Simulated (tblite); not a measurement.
# Run report: C3H6Al2Cl2O2, geometry relaxation (part 1 of 2)

- system: C3H6Al2Cl2O2, SMILES O=CC(=O)[CH2][AlH-]1[Cl+][AlH2-][Cl+]1
- method: GFN2-xTB geometry optimisation, gas phase (tblite 0.8.0)

It belongs to a series of runs on one base structure; here: CH2 replaced by C=O.

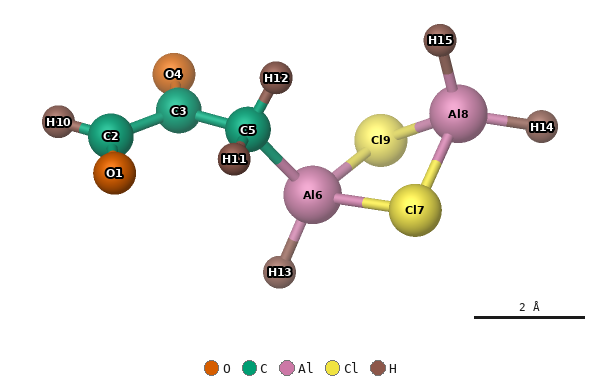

Figure 1. The input geometry (ball-and-stick view, seen on its broad side; atoms are numbered from 1 in the order of the input). Sticks mark near contacts. Bond lengths as drawn: Al–C 1.96 Å, Al–Cl 2.22 to 2.24 Å, Al–H 1.57 to 1.60 Å, C–C 1.47 to 1.50 Å, C–H 1.11 to 1.13 Å and C–O 1.24 to 1.26 Å.

## The input
```
{"job": {"kind": "relax", "xc": "GFN2-xTB", "basis": "xTB"}, "charge": 0, "multiplicity": 1}
O     -3.199000     1.359000    -0.498400
C     -3.132300     0.121600    -0.595400
C     -1.806100    -0.582900    -0.608700
O     -1.759500    -1.837100    -0.684500
C     -0.626900     0.291300    -0.553700
Al     0.499900     0.104100     1.035500
Cl     2.255900     1.483000     0.808100
Al     3.284500    -0.232600    -0.169100
Cl     1.938200    -1.588700     0.968400
H     -4.027000    -0.532900    -0.646600
H     -0.994700     1.363500    -0.552400
H     -0.045400     0.169300    -1.503200
H     -0.211400     0.344200     2.441700
H      4.793400    -0.249300     0.271500
H      3.025800    -0.204600    -1.746400
```

The first line tells a small driver script what to run in tblite; the rest is the geometry in Å.

Launched with:
```bash
OMP_NUM_THREADS=1 python <driver script> task.json out
```

## The program's output
```
step      E/eV     max force
  0    -788.68571    2.985
  1    -788.77507    3.844
  2    -788.90752    0.619
  3    -788.92890    0.494
  4    -788.95752    0.473
  5    -788.97007    0.415
  6    -789.00128    0.405
  7    -789.01997    0.534
  8    -789.04542    0.471
  9    -789.06754    0.424
 10    -789.08837    0.391
 11    -789.10301    0.299
 12    -789.11201    0.230
 13    -789.11863    0.212
 14    -789.12570    0.226
 15    -789.13286    0.250
 16    -789.13967    0.217
 17    -789.14518    0.176
 18    -789.14928    0.182
 19    -789.15258    0.170
 20    -789.15540    0.155
 21    -789.15787    0.137
 22    -789.16000    0.120
 23    -789.16199    0.105
 24    -789.16443    0.120
 25    -789.16776    0.163
 26    -789.17178    0.168
 27    -789.17602    0.176
 28    -789.18033    0.158
 29    -789.18481    0.209
 30    -789.19000    0.251
 31    -789.19627    0.257
 32    -789.20358    0.309
 33    -789.21367    0.408
 34    -789.23232    0.555
 35    -789.25875    1.101
 36    -789.29041    1.085
 37    -789.34319    1.109
 38    -789.46508    1.276
 39    -789.55195    1.181
 40    -789.43166    2.541
 41    -789.66538    0.699
 42    -789.72667    0.631
 43    -789.80933    0.617
 44    -789.95318    0.788
 45    -790.00301    0.686
 46    -790.06052    0.705
 47    -790.08995    0.766
 48    -790.13462    0.762
 49    -790.16431    1.628
 50    -790.23946    0.833
 51    -790.31458    0.999
 52    -790.37317    1.126
 53    -790.40249    1.441
 54    -790.44830    1.188
 55    -790.51477    0.945
 56    -790.57852    0.913
 57    -790.64999    0.804
 58    -790.68921    0.726
 59    -790.74975    0.711
 60    -790.77669    0.644
 61    -790.80850    0.465
 62    -790.84095    0.495
 63    -790.86344    0.449
 64    -790.89325    0.360
 65    -790.92473    0.383
 66    -790.94875    0.367
 67    -790.97025    0.410
 68    -790.99580    0.422
 69    -791.02061    0.371
 70    -791.04377    0.377
 71    -791.06304    0.382
 72    -791.07810    0.237
 73    -791.08800    0.229
 74    -791.10284    0.303
 75    -791.12057    0.421
 76    -791.13683    0.498
 77    -791.14921    0.583
 78    -791.16302    0.273
 79    -791.17440    0.319
 80    -791.19610    0.658
 81    -791.21464    0.603
 82    -791.23426    0.627
 83    -791.24614    0.763
 84    -791.24858    1.051
 85    -791.26670    0.208
 86    -791.27157    0.273
 87    -791.27924    0.303
 88    -791.28602    0.213
 89    -791.29717    0.224
 90    -791.30698    0.203
 91    -791.30771    0.776
 92    -791.31987    0.271
 93    -791.32595    0.188
 94    -791.33822    0.255
 95    -791.34307    0.392
 96    -791.34821    0.306
 97    -791.35490    0.143
 98    -791.35784    0.167
 99    -791.36006    0.160
100    -791.36205    0.151
101    -791.36550    0.136
102    -791.36851    0.131
103    -791.37167    0.123
104    -791.37418    0.131
105    -791.37646    0.146
106    -791.37826    0.093
107    -791.37975    0.081
108    -791.38083    0.070
109    -791.38159    0.059
110    -791.38238    0.076
111    -791.38346    0.080
112    -791.38469    0.089
113    -791.38566    0.068
114    -791.38624    0.052
115    -791.38663    0.042
116    -791.38696    0.042
117    -791.38729    0.039
118    -791.38767    0.052
119    -791.38820    0.064
120    -791.38892    0.088
121    -791.38967    0.090
122    -791.39019    0.089
123    -791.39046    0.050
124    -791.39065    0.049
125    -791.39088    0.036
126    -791.39113    0.034
127    -791.39133    0.037
128    -791.39149    0.048
129    -791.39166    0.059
130    -791.39189    0.062
131    -791.39218    0.049
132    -791.39246    0.026
133    -791.39264    0.024
134    -791.39273    0.021
135    -791.39277    0.019
136    -791.39281    0.014
137    -791.39285    0.015
138    -791.39289    0.018
139    -791.39295    0.025
140    -791.39303    0.032
141    -791.39313    0.034
142    -791.39326    0.038
143    -791.39340    0.035
144    -791.39354    0.028
145    -791.39365    0.024
146    -791.39371    0.022
147    -791.39374    0.022
148    -791.39377    0.022
149    -791.39382    0.025
150    -791.39390    0.029
151    -791.39403    0.033
152    -791.39423    0.036
153    -791.39448    0.044
154    -791.39473    0.052
155    -791.39497    0.046
156    -791.39523    0.039
157    -791.39552    0.037
158    -791.39572    0.025
159    -791.39579    0.012
160    -791.39581    0.008
```

## Trajectory as extended XYZ (Å, eV, eV/Å), 14 of the 161 frames kept, from step=0 to step=160
```
15
Properties=species:S:1:pos:R:3:forces:R:3 step=0 energy=-788.68571
O    -3.1990    1.3590   -0.4984   -0.1870  -2.9650  -0.2910
C    -3.1323    0.1216   -0.5954   -0.3080   2.7630   0.5410
C    -1.8061   -0.5829   -0.6087    0.4050  -2.7080  -0.2860
O    -1.7595   -1.8371   -0.6845   -0.1630   2.6870   0.2110
C    -0.6269    0.2913   -0.5537   -0.4030   0.9410  -1.2160
Al    0.4999    0.1041    1.0355    0.1960   0.1540   1.1800
Cl    2.2559    1.4830    0.8081   -0.1790  -0.2120  -0.1950
Al    3.2845   -0.2326   -0.1691    0.4830   0.2870  -0.2420
Cl    1.9382   -1.5887    0.9684   -0.0970   0.1010  -0.2240
H    -4.0270   -0.5329   -0.6466    0.2640   0.2870  -0.0630
H    -0.9947    1.3635   -0.5524    0.2610  -0.7750  -0.0400
H    -0.0454    0.1693   -1.5032   -0.1650  -0.1020   0.4560
H    -0.2114    0.3442    2.4417    0.5640  -0.2500  -0.5150
H     4.7934   -0.2493    0.2715   -0.4700  -0.1140   0.1510
H     3.0258   -0.2046   -1.7464   -0.2020  -0.0930   0.5330
15
Properties=species:S:1:pos:R:3:forces:R:3 step=12 energy=-789.11201
O    -3.3094    1.3291   -0.4562    0.0050  -0.0440   0.0500
C    -3.1484    0.1437   -0.5435    0.0140  -0.0400   0.0100
C    -1.7892   -0.5465   -0.6090    0.0050  -0.0100  -0.1280
O    -1.7447   -1.7600   -0.6677    0.0170  -0.0550   0.0730
C    -0.6307    0.3512   -0.6330    0.0640   0.0660   0.1540
Al    0.4959    0.1106    1.0386    0.0880   0.0950  -0.1310
Cl    2.1885    1.5427    0.6861   -0.0440  -0.1240   0.0170
Al    3.3029   -0.1572   -0.1276   -0.0950  -0.0140  -0.1100
Cl    1.8884   -1.5583    0.7887   -0.1140  -0.0400   0.0940
H    -3.9830   -0.5727   -0.6365   -0.0660   0.0200   0.0310
H    -0.9805    1.3817   -0.7296    0.0120   0.1380  -0.1310
H     0.0341    0.0993   -1.4738   -0.0180  -0.0470   0.0040
H     0.0626    0.2116    2.4949    0.0590  -0.0580   0.0180
H     4.7153   -0.3205    0.4719   -0.1340   0.0430  -0.0160
H     2.8937   -0.2467   -1.6365    0.2080   0.0720   0.0670
15
Properties=species:S:1:pos:R:3:forces:R:3 step=25 energy=-789.16776
O    -3.3427    1.3103   -0.3839    0.0870  -0.0660   0.0690
C    -3.1539    0.1314   -0.5054    0.0220   0.0190  -0.1250
C    -1.7736   -0.5223   -0.6032   -0.0800   0.0700   0.0740
O    -1.6859   -1.7361   -0.5996    0.0030   0.0160   0.0450
C    -0.6349    0.4025   -0.6738   -0.0690  -0.0390  -0.0170
Al    0.4737    0.1580    1.0101    0.0440  -0.0100   0.1060
Cl    2.1649    1.5241    0.6720    0.0150  -0.0440  -0.0340
Al    3.2506   -0.2063   -0.1440    0.0290   0.0650   0.1470
Cl    1.7928   -1.5832    0.7399    0.0040   0.0350  -0.1190
H    -3.9857   -0.5888   -0.6101    0.0430  -0.0450   0.0540
H    -0.9745    1.4198   -0.8883    0.0140   0.0120  -0.0330
H     0.0623    0.0593   -1.4581   -0.0250   0.0320  -0.0210
H     0.1596    0.1403    2.5090   -0.0710   0.0150  -0.1040
H     4.6052   -0.3068    0.5748   -0.0260  -0.0400   0.0120
H     3.0377   -0.1944   -1.6728    0.0090  -0.0200  -0.0550
15
Properties=species:S:1:pos:R:3:forces:R:3 step=37 energy=-789.34319
O    -3.3901    1.1869    0.0778    0.3170  -0.2390  -0.1710
C    -3.1140    0.0718   -0.2781    0.2810   0.0530   0.2050
C    -1.6544   -0.4075   -0.4228   -0.7250   0.6190   0.0750
O    -1.2892   -1.4711    0.1183   -0.1800   1.0860  -0.1340
C    -0.6999    0.5564   -0.9561   -0.5580  -0.8440   0.1490
Al    0.3068    0.0792    0.6991    0.2270  -0.3970   0.7960
Cl    2.1248    1.4995    0.6000   -0.2490  -0.4190  -0.0830
Al    3.2982   -0.2122   -0.0993   -0.1620   0.0620   0.5840
Cl    1.5273   -1.5196   -0.0419    0.9820  -0.2470   0.1460
H    -3.9255   -0.6618   -0.4496    0.3370  -0.1870  -0.1130
H    -1.0528    1.4626   -1.3815   -0.5420   0.4740  -0.3790
H     0.0221    0.0301   -1.5794    0.0530   0.0760  -0.5210
H    -0.1342    0.0464    2.1572    0.1190  -0.0290  -0.1550
H     4.2444   -0.5569    1.0610    0.0460  -0.0790   0.0450
H     3.7321   -0.0959   -1.5378    0.0540   0.0710  -0.4440
15
Properties=species:S:1:pos:R:3:forces:R:3 step=49 energy=-790.16431
O    -3.6700    1.2266    0.1062    0.0660   0.1830  -0.1870
C    -3.1322    0.2061   -0.2174   -0.6290   0.0400   0.5710
C    -1.6938   -0.0286   -0.3965    0.4370   0.2750  -1.0590
O    -1.1460   -1.0542    0.2661   -0.7370  -0.4000  -0.1970
C    -0.9754    0.6399   -1.3316   -0.0090  -0.3610  -0.0410
Al    0.3318   -0.4226    0.7624    1.4160   0.0400   0.8020
Cl    1.8023    1.2419    0.4753    0.2130  -0.1340  -0.4330
Al    3.3729   -0.2283   -0.0204   -0.6330  -0.1810   0.7530
Cl    1.8987   -1.8819    0.2075    0.0780   0.3380  -0.1860
H    -3.7367   -0.7130   -0.3945    0.2100  -0.0060   0.0080
H    -1.3488    1.5103   -1.8461   -0.1000  -0.1600  -0.0170
H    -0.0839    0.1302   -1.7521   -0.3010   0.4880   0.3610
H     0.3876   -0.1778    2.2732   -0.3440  -0.2470   0.0430
H     4.1749   -0.5273    1.2742    0.2110   0.1780  -0.2130
H     3.8142    0.0867   -1.4396    0.1220  -0.0520  -0.2050
15
Properties=species:S:1:pos:R:3:forces:R:3 step=62 energy=-790.84095
O    -3.7227    1.2801    0.0134   -0.0540  -0.3010  -0.1310
C    -3.1542    0.2392   -0.1824    0.0600   0.4910  -0.0050
C    -1.7138    0.1454   -0.5553    0.2390  -0.3840  -0.1030
O    -0.9633   -0.6692    0.2367   -0.1340   0.0860  -0.0460
C    -1.1631    0.7462   -1.6069   -0.0990  -0.1560   0.2350
Al    0.4942   -0.7285    1.0417   -0.1320   0.1100   0.0640
Cl    1.6527    1.0330    0.2912    0.3040  -0.0200   0.2870
Al    3.3899   -0.2589    0.0885   -0.1910   0.0110  -0.0780
Cl    2.0390   -2.0653    0.2549    0.1540   0.2220   0.0870
H    -3.6701   -0.7390   -0.1082    0.1120   0.0340   0.1320
H    -1.7048    1.4298   -2.2188   -0.1910   0.1100  -0.1770
H    -0.1326    0.5245   -1.8413   -0.0810   0.1460  -0.1000
H     0.4186   -0.6245    2.5645    0.1150  -0.1570  -0.2180
H     4.3056   -0.3112    1.3222   -0.0350  -0.0280   0.0870
H     3.9201    0.0061   -1.3331   -0.0660  -0.1640  -0.0330
15
Properties=species:S:1:pos:R:3:forces:R:3 step=74 energy=-791.10284
O    -3.7719    1.2403   -0.2917   -0.0940  -0.0640  -0.0620
C    -3.1106    0.2435   -0.1889   -0.0750  -0.1370  -0.0770
C    -1.6913    0.1662   -0.6361   -0.0820   0.1630   0.0180
O    -0.8391   -0.5035    0.1676    0.0590   0.0060   0.0270
C    -1.2989    0.8159   -1.7311   -0.0240  -0.0470  -0.0150
Al    0.5279   -0.7227    1.0833   -0.0240   0.1000  -0.2570
Cl    1.8227    1.0810    0.6643    0.0370  -0.0990   0.0490
Al    3.4427   -0.2559    0.1388    0.0020  -0.1440   0.0420
Cl    2.1172   -2.0123    0.3852    0.0910  -0.0300  -0.0990
H    -3.5393   -0.6896    0.2410    0.2680   0.1270   0.0600
H    -2.0261    1.3306   -2.3318    0.0310   0.0700   0.0330
H    -0.2672    0.8262   -2.0484   -0.0850  -0.0910   0.0000
H     0.3999   -0.9891    2.5462   -0.0890   0.0540   0.2580
H     4.4226   -0.2282    1.3374    0.0140  -0.0210  -0.0950
H     3.8069   -0.2942   -1.3689   -0.0300   0.1140   0.1180
```

The GFN2-xTB geometry optimisation behind this (15 atoms in its input) needed 3.2 s of wall time on one thread of Arm Neoverse N1, with a peak memory of 0.18 GiB. The host was shared with other jobs.
